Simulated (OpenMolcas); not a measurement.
**Multiconfigurational calculation, with input and output: Mo³⁺ complex**

System: Mo³⁺ with 6 ligands (F and H2O; tetragonal octahedron, 2.07 Å), neutralised by 6 outer point charges of +0.17 e, whose field is part of the energies.
Method: state-averaged SS-CASPT2, IPEA shift 0.25, imaginary shift 0.1 hartree, closed shells 4s 4p of the metal and the valence shells of the ligands correlated, active space 3 electrons in the shell 4d, basis ANO-RCC-VTZP on the metal and ANO-RCC-VDZP on the ligands, DKH2 scalar Hamiltonian, spin-orbit coupling by RASSI with atomic mean-field integrals (OpenMolcas).

### The input
```
&GATEWAY
Coord
11

Mo 0.0 0.0 0.0
F 2.070000 0.000000 0.000000
F 0.000000 2.070000 0.000000
F -2.070000 0.000000 0.000000
F 0.000000 -2.070000 0.000000
O 0.000000 0.000000 2.121750
H 0.779741 0.000000 2.698728
H -0.779741 0.000000 2.698728
O 0.000000 0.000000 -2.121750
H 0.779741 0.000000 -2.698728
H -0.779741 0.000000 -2.698728
Basis=Mo.ANO-RCC-VTZP,F.ANO-RCC-VDZP,H.ANO-RCC-VDZP,O.ANO-RCC-VDZP
Group=XYZ
NoMove
AngMom=0.0 0.0 0.0
AMFI
RICD
XField
3 Angstrom 0
4.870000 0.000000 0.000000 0.166667
0.000000 4.870000 0.000000 0.166667
0.000000 0.000000 5.921750 0.166667
&SEWARD
&RASSCF
FileOrb=start.orb
Symmetry=1
Spin=4
nActEl=3 0 0
Inactive=24 24
Ras2=5 0
CIRoot=10 10 1
SDav=10
CIMx=300
Iter=150 100
PrWF=0.3
OrbListing=Nothing
MaxOrb=0
LevShft=1.0
>>> COPY $Project.JobIph JOB001
&RASSCF
FileOrb=start.orb
Symmetry=1
Spin=2
nActEl=3 0 0
Inactive=24 24
Ras2=5 0
CIRoot=40 40 1
SDav=40
CIMx=300
Iter=150 100
PrWF=0.3
OrbListing=Nothing
MaxOrb=0
LevShft=1.0
>>> COPY $Project.JobIph JOB002
&RASSI
NrOfJobIphs=2 10 40
1 2 3 4 5 6 7 8 9 10
1 2 3 4 5 6 7 8 9 10 11 12 13 14 15 16 17 18 19 20 21 22 23 24 25 26 27
28 29 30 31 32 33 34 35 36 37 38 39 40
IphNames
JOB001
JOB002
EJob
SpinOrbit
DIPRint=1.0
SOCoupling=1000.0
Subsets=2
Property=9
'ANGMOM' 1 'ANGMOM' 2 'ANGMOM' 3 'MLTPL  1' 1 'MLTPL  1' 2 'MLTPL  1' 3
'AMFI' 1 'AMFI' 2 'AMFI' 3
SOProperty=3
'ANGMOM' 1 'ANGMOM' 2 'ANGMOM' 3
>>> COPY JOB001 $Project.JobIph
&CASPT2
Multistate=10 1 2 3 4 5 6 7 8 9 10
NoMult
Frozen=11 9
IPEA=0.25
Imaginary=0.1
MaxIter=60
WThr=0.0 0.3 0.05
PrWF=0.5
NoMix
>>> COPY JOB002 $Project.JobIph
&CASPT2
Multistate=40 1 2 3 4 5 6 7 8 9 10 11 12 13 14 15 16 17 18 19 20 21 22
23 24 25 26 27 28 29 30 31 32 33 34 35 36 37 38 39 40
NoMult
Frozen=11 9
IPEA=0.25
Imaginary=0.1
MaxIter=60
WThr=0.0 0.3 0.05
PrWF=0.5
NoMix
```

The file start.orb holds starting orbitals from an earlier step. A driver script formed the levels outside the program, from RASSI's spin-orbit matrix and the CASPT2 energies (for multi-state variants, the effective Hamiltonian), averaged over the components of each term or state. The log and the time are those of the CASPT2 step.

Command:
```bash
OMP_NUM_THREADS=1 MOLCAS_MEM=2457 MOLCAS_PROJECT=a pymolcas a.inp > a.log  # once for each step of the input, in one work folder
```

### Output (extracts)
```
--- CASPT2 ---
Orbital specifications:
      -----------------------

      Symmetry species                           1   2
                                                ag  au
      Frozen orbitals                           11   9
      Inactive orbitals                         13  15
      Active orbitals                            5   0
      Secondary orbitals                        59  60
      Deleted orbitals                           0   0
      Number of basis functions                 88  84
Type of calculation                        SS-CASPT2
      Fock operator                              state-specific
      IPEA shift                                 0.25
      Real shift                                 0.00
      Imaginary shift                            0.10
      The input orbitals will be transformed to quasi-canonical
Reference energy:       -4596.5436460881
      E2 (Non-variational):      -1.6984815821
      Shift correction:          -0.0013110278
      E2 (Variational):          -1.6997926099
      Total energy:           -4598.2434386981
      Residual norm:              0.0000001644
      Reference weight:           0.70175
      Contributions to the CASPT2 correlation energy
      Active & Virtual Only:         -0.0166175440
      One Inactive Excited:          -0.1779769646
      Two Inactive Excited:          -1.5038870734
Reference energy:       -4596.4541237235
      E2 (Non-variational):      -1.7004732330
      Shift correction:          -0.0013355291
      E2 (Variational):          -1.7018087621
      Total energy:           -4598.1559324857
      Residual norm:              0.0000003778
      Reference weight:           0.70063
      Contributions to the CASPT2 correlation energy
      Active & Virtual Only:         -0.0170779281
      One Inactive Excited:          -0.1847365435
      Two Inactive Excited:          -1.4986587614
::    CASPT2 Root  1     Total energy:  -4598.24343870
::    CASPT2 Root  2     Total energy:  -4598.15593249
::    CASPT2 Root  3     Total energy:  -4598.14241409
::    CASPT2 Root  4     Total energy:  -4598.15298059
::    CASPT2 Root  5     Total energy:  -4598.13381101
::    CASPT2 Root  6     Total energy:  -4598.09334857
::    CASPT2 Root  7     Total energy:  -4598.08244284
::    CASPT2 Root  8     Total energy:  -4598.04033673
::    CASPT2 Root  9     Total energy:  -4598.02742946
::    CASPT2 Root 10     Total energy:  -4598.00788704
--- CASPT2 ---
Orbital specifications:
      -----------------------

      Symmetry species                           1   2
                                                ag  au
      Frozen orbitals                           11   9
      Inactive orbitals                         13  15
      Active orbitals                            5   0
      Secondary orbitals                        59  60
      Deleted orbitals                           0   0
      Number of basis functions                 88  84
Type of calculation                        SS-CASPT2
      Fock operator                              state-specific
      IPEA shift                                 0.25
      Real shift                                 0.00
      Imaginary shift                            0.10
      The input orbitals will be transformed to quasi-canonical
Reference energy:       -4596.4922517764
      E2 (Non-variational):      -1.7163911182
      Shift correction:          -0.0013523377
      E2 (Variational):          -1.7177434559
      Total energy:           -4598.2099952323
      Residual norm:              0.0000001437
      Reference weight:           0.69804
      Contributions to the CASPT2 correlation energy
      Active & Virtual Only:         -0.0253610927
      One Inactive Excited:          -0.1785186376
      Two Inactive Excited:          -1.5125113879
Reference energy:       -4596.4817032342
      E2 (Non-variational):      -1.7160280538
      Shift correction:          -0.0013627302
      E2 (Variational):          -1.7173907840
      Total energy:           -4598.1990940182
      Residual norm:              0.0000001579
      Reference weight:           0.69794
      Contributions to the CASPT2 correlation energy
      Active & Virtual Only:         -0.0250369912
      One Inactive Excited:          -0.1800852999
      Two Inactive Excited:          -1.5109057627
::    CASPT2 Root  1     Total energy:  -4598.20999523
::    CASPT2 Root  2     Total energy:  -4598.19909402
::    CASPT2 Root  3     Total energy:  -4598.19770357
::    CASPT2 Root  4     Total energy:  -4598.19570215
::    CASPT2 Root  5     Total energy:  -4598.19434181
::    CASPT2 Root  6     Total energy:  -4598.15906663
::    CASPT2 Root  7     Total energy:  -4598.15199981
::    CASPT2 Root  8     Total energy:  -4598.14058046
::    CASPT2 Root  9     Total energy:  -4598.11687572
::    CASPT2 Root 10     Total energy:  -4598.11452169
::    CASPT2 Root 11     Total energy:  -4598.11807845
::    CASPT2 Root 12     Total energy:  -4598.10446417
::    CASPT2 Root 13     Total energy:  -4598.10008650
::    CASPT2 Root 14     Total energy:  -4598.10255742
::    CASPT2 Root 15     Total energy:  -4598.09802128
::    CASPT2 Root 16     Total energy:  -4598.08964401
::    CASPT2 Root 17     Total energy:  -4598.08340461
::    CASPT2 Root 18     Total energy:  -4598.08374349
::    CASPT2 Root 19     Total energy:  -4598.08393721
::    CASPT2 Root 20     Total energy:  -4598.05598665
::    CASPT2 Root 21     Total energy:  -4598.04419908
::    CASPT2 Root 22     Total energy:  -4598.05325267
::    CASPT2 Root 23     Total energy:  -4598.03859112
::    CASPT2 Root 24     Total energy:  -4598.02676033
::    CASPT2 Root 25     Total energy:  -4598.03685007
::    CASPT2 Root 26     Total energy:  -4598.01565196
::    CASPT2 Root 27     Total energy:  -4598.00546892
::    CASPT2 Root 28     Total energy:  -4598.00011642
::    CASPT2 Root 29     Total energy:  -4597.99253366
::    CASPT2 Root 30     Total energy:  -4597.97886581
```

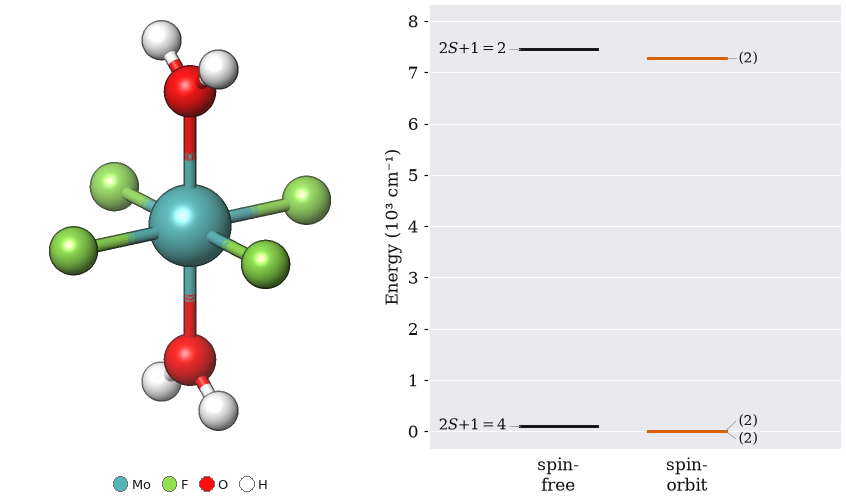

Mo³⁺ (4d³) with 6 ligands, F⁻ with axial H₂O, at 2.07 Å (arrangement: tetragonal octahedron, Ci), axial distortion 1.025, neutralised by outer point charges of +0.17 e, and its levels. Labels give the representation in O, Td, D4 or D3 as the site allows (double group for half-integer spin) where it could be assigned and, in brackets, the degeneracy; spin-free states, where drawn, share the zero of the spin-orbit levels. The ground level is a Kramers doublet, 100 % from states of spin multiplicity 4. Its principal g values are 0.65, 0.74 and 5.69, easy-axis. The next level lies at 2.7 cm⁻¹.

### Key numbers

| quantity | value |
| --- | --- |
| outcome | converged |
| energy of the lowest spin-free term | −4598.24344 hartree |
| energy of the lowest spin-orbit level | −4598.24391 hartree |
| CASPT2 correlation energy | −1.6998 hartree |
| largest spread among components of a term | 0.0 cm⁻¹ |
| lowest reference weight | 0.691 |
| hardware | 1 thread of Arm Neoverse V2, 24 GiB of memory available, shared host |
| wall time | 4.4 min |
| peak memory | 0.4 GiB |

### Notes

To bear in mind: distances are set from ionic radii, not optimised.
